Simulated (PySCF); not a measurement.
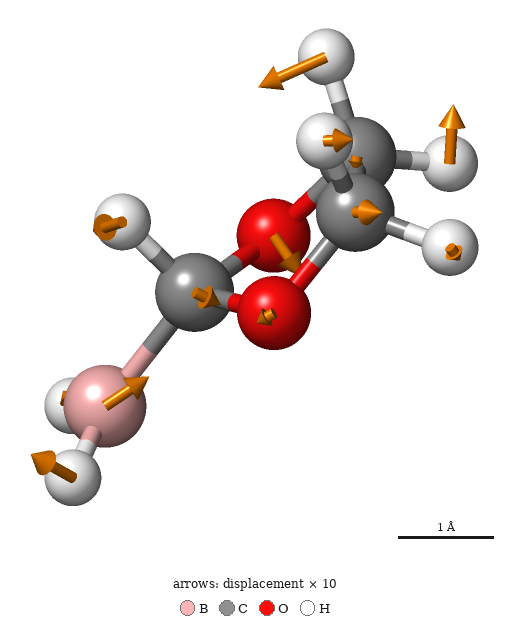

This is a relaxation of C3H7BO2. The starting structure is drawn; orange arrows show the displacements, 10 times their true length. The two geometries are superimposed by the best rigid fit.

A ball-and-stick model, seen from a free direction.

The start comes from GFN2-xTB. Its atoms were then displaced at random by about 0.01 Å.

The calculation used PBE0-D3(BJ)/def2-SVP geometry optimisation, gas phase in PySCF. 

What happened in the run?

Answer. Over 9 geometry steps the energy falls by 0.179 eV. The atom that moves furthest after the best rigid fit is an H atom (0.079 Å). Largest moves by element: H 0.079 Å, B 0.057 Å, O 0.054 Å, C 0.037 Å. Among the contacts that change: B–H 1.141 → 1.205 Å, B–C 1.604 → 1.555 Å, C–O 1.369 → 1.408 Å, C–H 1.108 → 1.143 Å. Among the angles between lasting bonds that change: H–B–H 125.0° → 121.5°, B–C–H 100.1° → 97.2°, O–C–C 106.9° → 104.1°. The run took 84 s on 1 thread of Arm Neoverse N1, on a shared host.
